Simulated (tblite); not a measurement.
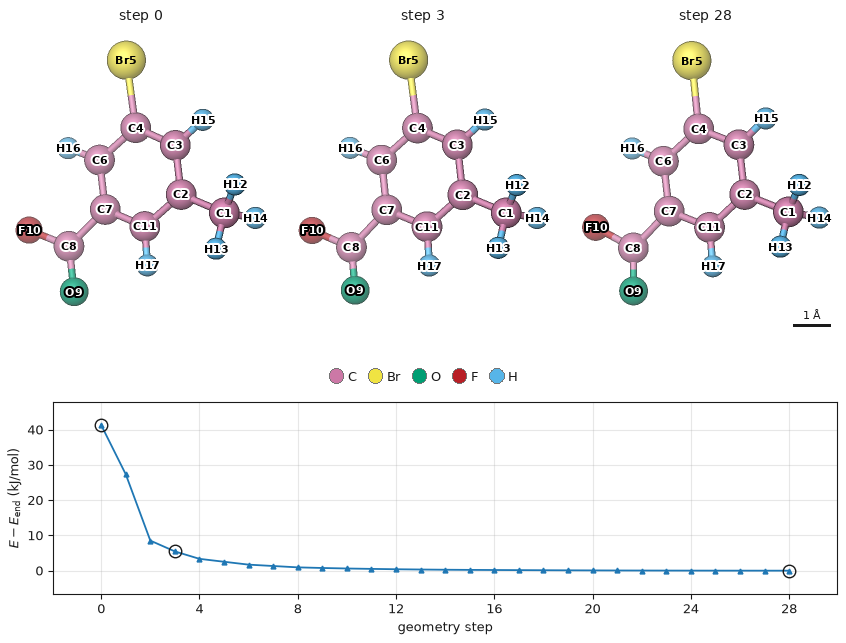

Frames of a relaxation of C8H6BrFO, marked on the history of the run. The picture is a ball-and-stick view, seen at a tilt.

The calculation used GFN2-xTB geometry optimisation, gas phase (tblite 0.8.0). 

### Describe the path.

The atom that moves furthest after the best rigid fit is O9 (0.15 Å). Largest moves by element: O 0.15 Å, F 0.11 Å, H 0.06 Å, Br 0.05 Å, C 0.05 Å. Among the contacts that change: C8–O9 1.270 → 1.184 Å, C1–H13 1.115 → 1.087 Å, C4–C6 1.401 → 1.382 Å, C2–C3 1.373 → 1.392 Å. Among the angles between lasting bonds that change: C7–C8–O9 121.5° → 128.8°, C7–C8–F10 118.1° → 112.2°, C3–C4–Br5 123.6° → 119.2°. The energy falls by 41.3 kJ/mol in 28 geometry steps. From step 0 to 3: O9 moves most (0.05 Å), energy −35.8 kJ/mol. From step 3 to 28: O9 moves most (0.11 Å), energy −5.46 kJ/mol.

```
step  E − E(0), kJ/mol
   0              0.00
   1            -13.96
   2            -32.78
   3            -35.85
   4            -37.95
   5            -38.78
   6            -39.60
   7            -39.99
   8            -40.37
   9            -40.55
  10            -40.69
  11            -40.80
  12            -40.90
  13            -40.98
  14            -41.04
  15            -41.09
  16            -41.12
  17            -41.15
  18            -41.18
  19            -41.21
  20            -41.23
  21            -41.25
  22            -41.27
  23            -41.28
  24            -41.29
  25            -41.30
  26            -41.31
  27            -41.31
  28            -41.31
```
